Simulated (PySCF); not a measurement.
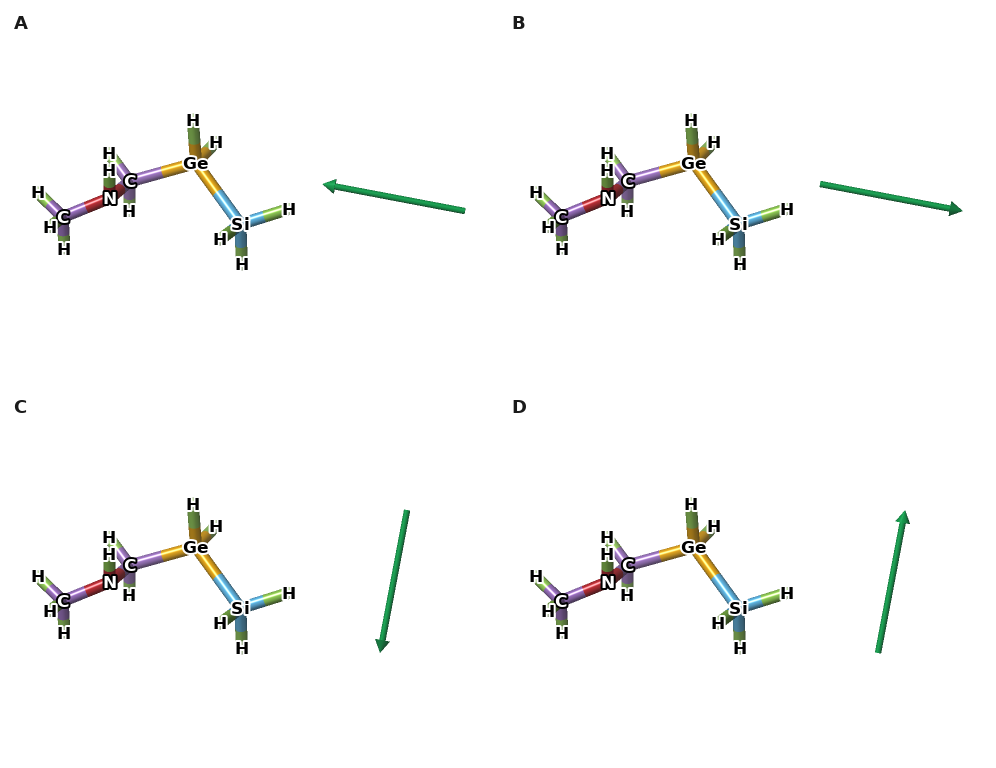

The same molecule four times, each with an arrow. The computed structure is the end point of a GFN2-xTB optimisation. No frequency run is at hand to confirm it as a minimum. Method: PBE0/def2-SVPD, gas phase (PySCF 2.14.0).

**Which arrow points along the dipole moment, from the negative to the positive end?**

A. The dipole moment is 1.18 D.

The geometry is semi-empirical. Around Ge, Si such bond lengths and angles can be off by a tenth of an ångström or more and by several degrees, and values that hang on the shape move with them.

Cost: the TDDFT PBE0/def2-SVPD run behind this (16 atoms in its input) took 61 s (wall time) on one thread of Intel Xeon at 2.7 GHz, with a peak memory of 0.87 GiB. The host was shared with other jobs.
